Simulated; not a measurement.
**C12H15CrO6 (fac-Cr(formylacetonate)3) (quartet): density, localisation and related maps**

```xyz
34

Cr   -0.3712   -0.3697    0.3721
O    -0.4266   -0.3316    2.3347
C     0.5963   -0.3403    3.0964
C     1.9486   -0.3510    2.7175
C     2.3780   -0.3545    1.3679
C     3.8528   -0.3485    1.0402
O     1.5927   -0.3616    0.3578
H     0.3728   -0.3339    4.1898
H     2.7041   -0.3514    3.5148
H     4.0952   -1.2403    0.4264
H     4.4902   -0.3397    1.9432
H     4.0848    0.5387    0.4160
O    -2.3337   -0.4294    0.3382
C    -3.0978    0.5917    0.3445
C    -2.7221    1.9450    0.3491
C    -1.3734    2.3774    0.3535
C    -1.0492    3.8530    0.3489
O    -0.3616    1.5944    0.3625
H    -4.1906    0.3656    0.3480
H    -3.5211    2.6987    0.3491
H    -0.4624    4.1022    1.2570
H    -1.9530    4.4880    0.3115
H    -0.3998    4.0815   -0.5209
O    -0.3325   -2.3319    0.4344
C    -0.3389   -3.0973   -0.5857
C    -0.3480   -2.7233   -1.9394
C    -0.3573   -1.3752   -2.3736
C    -0.3556   -1.0531   -3.8497
O    -0.3677   -0.3623   -1.5921
H    -0.3381   -4.1898   -0.3581
H    -0.3475   -3.5233   -2.6920
H    -1.2566   -0.4540   -4.0952
H    -0.3328   -1.9581   -4.4836
H     0.5221   -0.4161   -4.0832
```

Geometry: PBE-D4/def2-SVP.

Theory: UKS PBE0-D4/def2-TZVP.

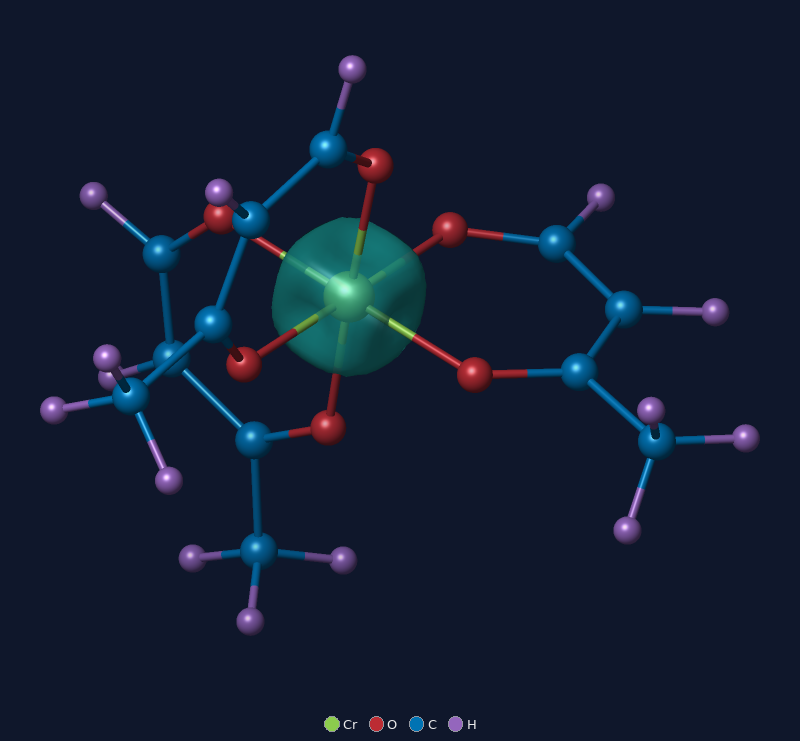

Figure 1. Isosurface of the spin density (α minus β) at +0.2 e/Å³ (teal), seen from one side.

### Where is the unpaired spin?

The unpaired spin (3 electrons) lies mostly on Cr1 (about 2.8), in electrons by Hirshfeld's partition.

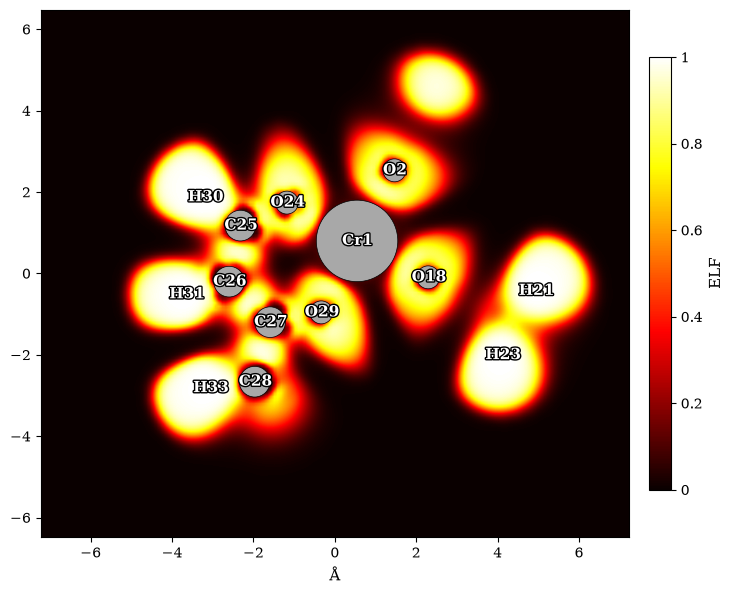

Figure 2. ELF on the plane of atoms Cr1, O29 and C27. Grey discs cover the atomic cores.

### What does the map show?

- The section cuts through Cr, O, H and C sites.
- C–O (1.28 Å): the ELF peaks at about 0.85 between the atoms, as expected for a polar covalent bond.
- C–C (1.40 Å): the ELF peaks at about 0.95 between the atoms: a covalent bond.
- Cr–O (1.96 Å): the ELF peaks at about 0.90 in the valence shell of O, 0.6 Å from its nucleus, and is about 0.20 at the midpoint.
- C–H (1.10 Å): the ELF climbs to about 1 towards the hydrogen, as it does in any bond to H: a covalent bond by its length.
- C–C (1.51 Å): the ELF peaks at about 0.95 between the atoms; a covalent bond.

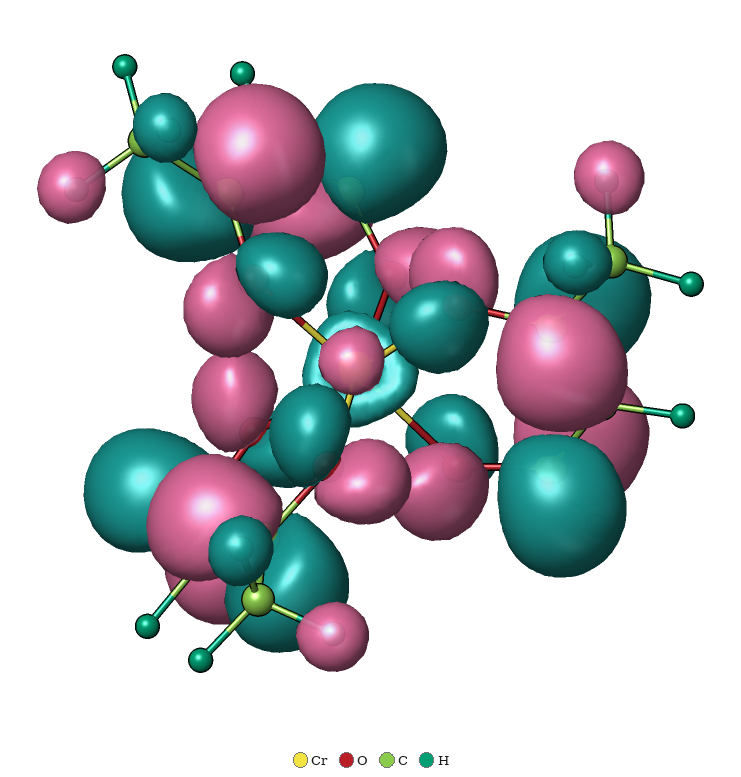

Figure 3. The LUMO (α) at ±0.06 Å⁻³ᐟ² (teal and pink are the two phases), seen at a tilt.

### Describe this orbital and give its energy.

By Hirshfeld shares it lies mainly on C3 (about 10 %), C14 (about 10 %), C25 (about 10 %), C16 (about 10 %), C27 (about 10 %) and C5 (about 10 %). Its energy is −1.34 eV.

Timing: the PBE0-D4/def2-TZVP single point behind this (34 atoms in its input) took 6 s on one NVIDIA H100 GPU, with 2 threads of AMD EPYC 7R13. Launch command: `dft run in.yaml --threads 2 --pin off --events-out ev --progress --plain --max-ram 22528MiB --backend cuda --devices 0, --max-vram 18GiB`. The host and GPU were shared, and the program was a development build.
